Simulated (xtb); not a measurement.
# Geometry relaxation of CH$_{3}$AlBrN (part 1 of 4)

The run: geometry relaxation of CH$_{3}$AlBrN. Method and program: GFN-FF (xtb 6.7.1).

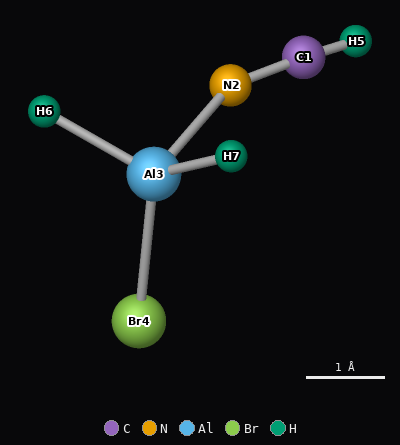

The starting structure (ball-and-stick view, seen at a tilt; atoms are numbered from 1 in the order of the input). Sticks mark near contacts. Bond lengths as drawn: Al–Br 2.24 Å, Al–H 1.51 to 1.65 Å, Al–N 2.04 Å, C–H 0.89 Å and C–N 1.19 Å.

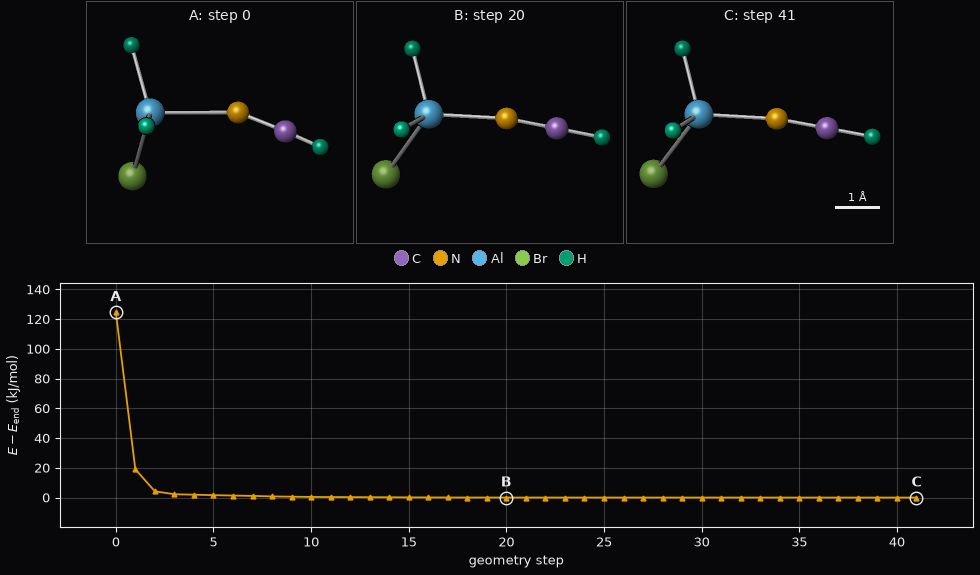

Frames of the relaxation (ball-and-stick view, seen at a tilt) above the curves, on which the letters mark them (steps are counted from 0).

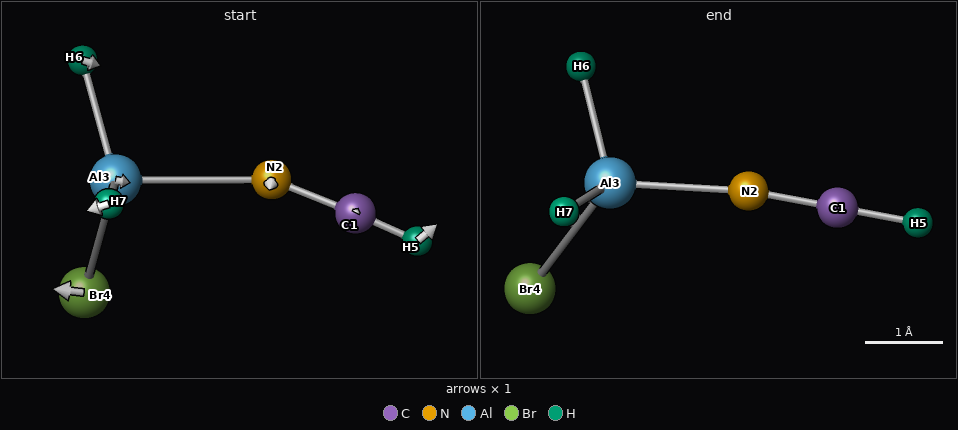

Before (left) and after (right) the relaxation, at one scale (ball-and-stick view, seen at a tilt). The white arrows give the displacements, at true length. The energy falls by 124.7 kJ/mol in 41 geometry steps. Br4 moves most after the best rigid fit: 0.44 Å. Largest moves by element: Br 0.44 Å, H 0.37 Å, Al 0.21 Å, N 0.20 Å, C 0.08 Å. Among the contacts that change: N2–Al3 2.036 → 1.813 Å, C1–H5 0.887 → 1.068 Å, Al3–H7 1.507 → 1.603 Å, Al3–Br4 2.242 → 2.326 Å. Among the angles that change: Br4–Al3–H7 125.0° → 107.2°, N2–Al3–Br4 99.4° → 117.1°, C1–N2–Al3 155.5° → 172.7°. (Atoms are counted from 1 in the order of the input.)

These pictures come from the run below.

## Input file (struc.tmol)
```
$coord
     -2.484271757956     -0.246382492129      2.789859369569  c
     -0.593695256574     -0.022204281964      1.585423526777  n
      1.481772048842      0.456501139926     -1.619230727147  al
      1.103448878691     -3.423068799408     -3.278107908388  br
     -3.870537048459     -0.587156804182      3.669300113447  h
      4.337885216340      1.201015438506     -0.601008496676  h
      0.043652673479      2.754653771867     -2.493493621444  h
$end
```

Launched with:
```bash
xtb struc.tmol --gfnff --opt extreme --chrg 0 | tee xtb.out
```

## Output
```
* xtb version 6.7.1
   ID    Z sym.   atoms
    1    6 c      1
    2    7 n      2
    3   13 al     3
    4   35 br     4
    5    1 h      5-7

           -------------------------------------------------
          |                Calculation Setup                |
           -------------------------------------------------

          program call               : xtb struc.tmol --gfnff --opt extreme --chrg 0
          coordinate file            : struc.tmol
          omp threads                :                     1

          ==================== Thresholds ====================
          CN  :   150.00000
          rep :   500.00000
          disp:  2500.00000
          HB1 :   250.00000
          HB2 :   450.00000

          Pauling EN used:
          Z : 1  EN :  2.20
          Z : 6  EN :  2.55
          Z : 7  EN :  3.04
          Z :13  EN :  1.61
          Z :35  EN :  2.96
          electric field strengths (au): 0.000

           -------------------------------------------------
          |           Force Field Initialization            |
           -------------------------------------------------

          distances ...
          ----------------------------------------
          generating topology and atomic info file ...
          pair mat ...
          computing topology distances matrix with Floyd-Warshall algo ...
          making topology EEQ charges ...
          #fragments for EEQ constrain: 1
          ----------------------------------------
          generating topology and atomic info file ...
          pair mat ...
          computing topology distances matrix with Floyd-Warshall algo ...
          making topology EEQ charges ...
          #fragments for EEQ constrain: 1
          rings ...
          # BATM   14
          # H in HB   3

  atom   neighbors  erfCN metchar sp-hybrid imet pi  qest     coordinates
    1  c       2    1.93   0.00         1    0    1   0.019   -2.484272   -0.246382    2.789859
    2  n       2    1.89   0.00         1    0    1  -0.230   -0.593695   -0.022204    1.585424
    3  al      4    3.43   0.11         3    1    0   0.189    1.481772    0.456501   -1.619231
    4  br      1    0.98   0.00         0    0    0  -0.087    1.103449   -3.423069   -3.278108
    5  h       1    0.98   0.00         0    0    0   0.066   -3.870537   -0.587157    3.669300
    6  h       1    0.92   0.02         0    0    0   0.021    4.337885    1.201015   -0.601008
    7  h       1    0.97   0.00         0    0    0   0.021    0.043653    2.754654   -2.493494

          #atoms :   7
          #bonds :   6
          #angl  :   8
          #tors  :   3
          #nmol  :   1
          #optfrag :   1
           -------------------------------------------------
          |                   G F N - F F                   |
          |          A general generic force-field          |
          |                  Version 1.0.3                  |
           -------------------------------------------------
          Number of HB bonds (bound hydrogen)     48
          Number of HB bonds (unbound hydrogen)   6
          Number of XB bonds                      0

 E+G (total)                   0 d,  0 h,  0 min,  0.000 sec
 distance/D3 list               ...        0 min,  0.000 sec (  1.050%)
 non bonded repulsion           ...        0 min,  0.000 sec ( 13.818%)
 dCN                            ...        0 min,  0.000 sec (  3.296%)
 EEQ energy and q               ...        0 min,  0.000 sec (  9.999%)
 D3                             ...        0 min,  0.000 sec ( 13.660%)
 EEQ gradient                   ...        0 min,  0.000 sec (  2.602%)
 bonds                          ...        0 min,  0.000 sec (  8.662%)
 bend and torsion               ...        0 min,  0.000 sec ( 14.389%)
 bonded ATM                     ...        0 min,  0.000 sec (  4.419%)
 HB/XB (incl list setup)        ...        0 min,  0.000 sec ( 22.289%)

         :::::::::::::::::::::::::::::::::::::::::::::::::::::
         ::                     SUMMARY                     ::
         :::::::::::::::::::::::::::::::::::::::::::::::::::::
         :: total energy              -0.910091717096 Eh    ::
         :: gradient norm              0.341493673884 Eh/a0 ::
         ::.................................................::
         :: bond energy               -0.962029912965 Eh    ::
         :: angle energy               0.001690081462 Eh    ::
         :: torsion energy             0.000004824867 Eh    ::
         :: repulsion energy           0.076833312954 Eh    ::
         :: electrostat energy        -0.023808749056 Eh    ::
         :: dispersion energy         -0.003007658022 Eh    ::
         :: HB energy                 -0.000000003775 Eh    ::
         :: XB energy                  0.000000000000 Eh    ::
         :: bonded atm energy          0.000226387439 Eh    ::
         :: external energy            0.000000000000 Eh    ::
         :: add. restraining           0.000000000000 Eh    ::
         :: total charge              -0.000000000000 e     ::
         :::::::::::::::::::::::::::::::::::::::::::::::::::::

      -----------------------------------------------------------
     |                   =====================                   |
     |                        A N C O P T                        |
     |                   =====================                   |
     |               Approximate Normal Coordinate               |
     |                Rational Function Optimizer                |
      -----------------------------------------------------------
      -----------------------------------------------------------
     |                   =====================                   |
     |                        A N C O P T                        |
     |                   =====================                   |
     |               Approximate Normal Coordinate               |
     |                Rational Function Optimizer                |
      -----------------------------------------------------------

          ...................................................
          :                      SETUP                      :
          :.................................................:
          :   optimization level           extreme          :
          :   max. optcycles                   200          :
          :   ANC micro-cycles                  20          :
          :   degrees of freedom                15          :
          :.................................................:
          :   RF solver                   davidson          :
          :   write xtbopt.log                true          :
          :   linear?                        false          :
          :   energy convergence         0.5000000E-07 Eh   :
          :   grad. convergence          0.5000000E-04 Eh/α :
          :   maxmium RF displ.          1.0000000          :
          :   Hlow (freq-cutoff)         0.1000000E-01      :
          :   Hmax (freq-cutoff)         5.0000000          :
          :   S6 in model hess.         20.0000000          :
          ...................................................

generating ANC from exact Hessian ...
Using GFN-FF Lindh-Hessian
 Shifting diagonal of input Hessian by    9.9424276966847847E-003
 Lowest  eigenvalues of input Hessian
    0.000000    0.000000    0.000000    0.000000    0.000000    0.000000
    0.010000    0.010164    0.013186    0.014925    0.017447    0.023671
    0.026618    0.109649    0.166735    0.292672    0.302525    0.512570
 Highest eigenvalues
    0.292672    0.302525    0.512570    1.041273    2.246808    2.974657

........................................................................
.............................. CYCLE    1 ..............................
........................................................................
     iter. time                 ...        0 min,  0.000 sec
 * total energy  :    -0.9100917 Eh     change        0.0000000E+00 Eh
   gradient norm :     0.3414937 Eh/α   predicted     0.0000000E+00 (   0.00%)
   displ. norm   :     0.2607546 α      lambda       -0.7048710E-01
   maximum displ.:     0.1928640 α      in ANC's #13, #9, #15, ...

........................................................................
.............................. CYCLE    2 ..............................
........................................................................
     iter. time                 ...        0 min,  0.000 sec
 * total energy  :    -0.9503734 Eh     change       -0.4028166E-01 Eh
   gradient norm :     0.0698817 Eh/α   predicted    -0.3763986E-01 (  -6.56%)
   displ. norm   :     0.2050279 α      lambda       -0.8531539E-02
   maximum displ.:     0.1073962 α      in ANC's #3, #13, #11, ...

........................................................................
.............................. CYCLE    3 ..............................
........................................................................
     iter. time                 ...        0 min,  0.000 sec
 * total energy  :    -0.9559843 Eh     change       -0.5610881E-02 Eh
   gradient norm :     0.0192465 Eh/α   predicted    -0.4445087E-02 ( -20.78%)
   displ. norm   :     0.1856096 α      lambda       -0.1438924E-02
   maximum displ.:     0.1337681 α      in ANC's #3, #2, #4, ...

........................................................................
.............................. CYCLE    4 ..............................
........................................................................
     iter. time                 ...        0 min,  0.000 sec
 * total energy  :    -0.9567454 Eh     change       -0.7611370E-03 Eh
   gradient norm :     0.0096367 Eh/α   predicted    -0.7442458E-03 (  -2.22%)
   displ. norm   :     0.0828950 α      lambda       -0.1467259E-03
   maximum displ.:     0.0562737 α      in ANC's #3, #1, #6, ...

........................................................................
.............................. CYCLE    5 ..............................
........................................................................
     iter. time                 ...        0 min,  0.000 sec
 * total energy  :    -0.9568609 Eh     change       -0.1155099E-03 Eh
   gradient norm :     0.0069512 Eh/α   predicted    -0.7386859E-04 ( -36.05%)
   displ. norm   :     0.2220736 α      lambda       -0.3116323E-03
   maximum displ.:     0.1793756 α      in ANC's #3, #6, #4, ...

........................................................................
.............................. CYCLE    6 ..............................
........................................................................
     iter. time                 ...        0 min,  0.000 sec
 * total energy  :    -0.9569770 Eh     change       -0.1160855E-03 Eh
   gradient norm :     0.0071300 Eh/α   predicted    -0.1635002E-03 (  40.84%)
   displ. norm   :     0.1185193 α      lambda       -0.1934179E-03
   maximum displ.:     0.0998901 α      in ANC's #1, #3, #5, ...

........................................................................
.............................. CYCLE    7 ..............................
........................................................................
     iter. time                 ...        0 min,  0.000 sec
 * total energy  :    -0.9570826 Eh     change       -0.1055785E-03 Eh
   gradient norm :     0.0064452 Eh/α   predicted    -0.9806666E-04 (  -7.11%)
   displ. norm   :     0.0526510 α      lambda       -0.1071789E-03
   maximum displ.:     0.0361271 α      in ANC's #1, #7, #9, ...

........................................................................
.............................. CYCLE    8 ..............................
........................................................................
     iter. time                 ...        0 min,  0.000 sec
 * total energy  :    -0.9571671 Eh     change       -0.8449233E-04 Eh
   gradient norm :     0.0059870 Eh/α   predicted    -0.5373680E-04 ( -36.40%)
   displ. norm   :     0.2194955 α      lambda       -0.2428684E-03
   maximum displ.:     0.1258478 α      in ANC's #1, #3, #6, ...

........................................................................
.............................. CYCLE    9 ..............................
........................................................................
     iter. time                 ...        0 min,  0.000 sec
 * total energy  :    -0.9573016 Eh     change       -0.1345591E-03 Eh
   gradient norm :     0.0087142 Eh/α   predicted    -0.1272852E-03 (  -5.41%)
   displ. norm   :     0.1756533 α      lambda       -0.1360122E-03
   maximum displ.:     0.0915758 α      in ANC's #1, #6, #3, ...

........................................................................
.............................. CYCLE   10 ..............................
........................................................................
     iter. time                 ...        0 min,  0.000 sec
 * total energy  :    -0.9573728 Eh     change       -0.7119243E-04 Eh
   gradient norm :     0.0039362 Eh/α   predicted    -0.7010322E-04 (  -1.53%)
   displ. norm   :     0.1325374 α      lambda       -0.8128339E-04
   maximum displ.:     0.0814409 α      in ANC's #1, #6, #4, ...
```

Run time: the xtb run behind this (7 atoms in its input) took 0.04 s of wall time on one thread of Intel Xeon at 2.7 GHz. The host was shared with other jobs.
